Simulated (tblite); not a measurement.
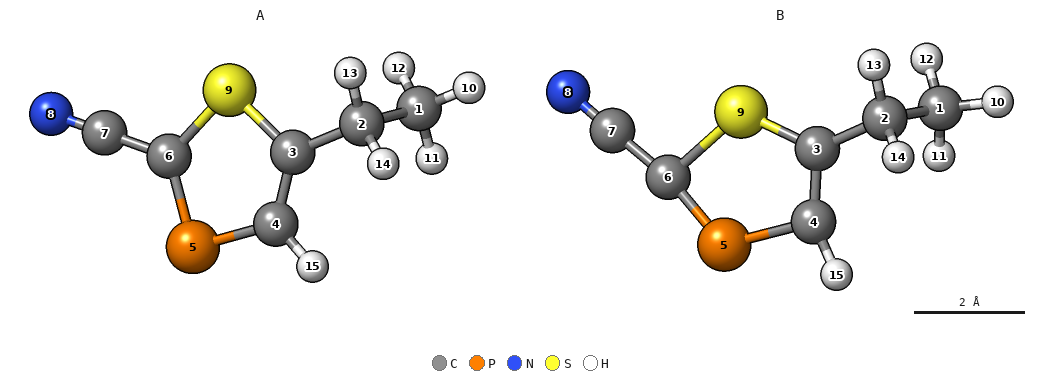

Two geometries of C6H6NPS, drawn at one scale. One is the start of a relaxation, the other its converged end. Style: ball-and-stick. Shown at a tilt.

Method: GFN2-xTB geometry optimisation, gas phase (tblite 0.8.0). 

Which geometry has the lower energy?

Structure A is the relaxed one. The energy falls by 3.581 eV in 60 geometry steps. C6 moves most after the best rigid fit: 0.58 Å. Largest moves by element: C 0.58 Å, S 0.44 Å, N 0.40 Å, H 0.30 Å, P 0.23 Å. Near-neighbour distances that change, for instance: P5–S9 2.452 → 2.967 Å, C6–S9 1.912 → 1.737 Å, C4–P5 1.880 → 1.759 Å, P5–C6 1.676 → 1.728 Å. Bond angles that change, for instance: P5–C6–C7 169.6° → 124.0°, P5–C6–S9 86.0° → 117.8°, C3–C4–H15 151.0° → 120.7°. The run took 0.48 s on 1 thread of Arm Neoverse V1, on a shared host.
